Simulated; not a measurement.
# Zone-centre vibrations of MgH₂

MgH₂ (space group P3̄m1, No. 164), with a = 2.967 Å and c = 4.184 Å. Zone-centre modes computed with LDA by linear response. Each line is drawn with a width of 12 cm⁻¹, chosen for the plot; the lines are those of transverse modes, and the longitudinal ones of polar modes lie higher.

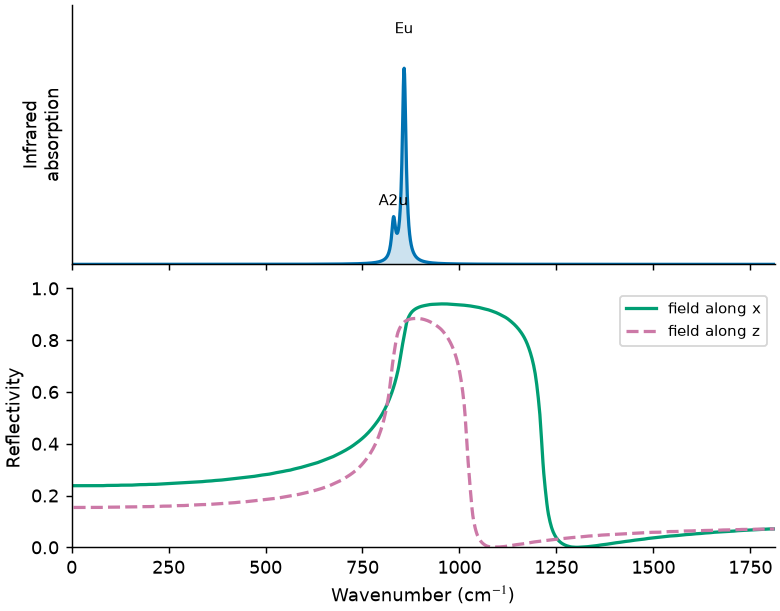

The primitive cell has three atoms, so there are 6 optical modes at the zone centre; they fall on four frequencies. The strongest infrared line is the Eu one at 857.4 cm⁻¹. With the field along x more than 80 % of the light is reflected from about 855 to 1170 cm⁻¹: the reststrahlen band. The reflectivity treats each mode as an oscillator whose damping is assumed to be 2 % of its frequency.

| frequency (cm⁻¹) | modes | symmetry | infrared (strongest = 100) |
| --- | --- | --- | --- |
| 830.2 | 1 | A2u | 20 |
| 857.4 | 2 | Eu | 100 |
| 1037.6 | 1 | A1g | 0 |
| 1101.6 | 2 | Eg | 0 |

The structure was drawn up for calculations; no measured crystal of this kind stands behind it.

Measured cost: 10 s on 4 threads of Intel Xeon Platinum 8488C (Sapphire Rapids), shared host (DFPT phonons, LDA, MgH2, 3 atoms, k-mesh 9×9×6, cutoff 420 eV).
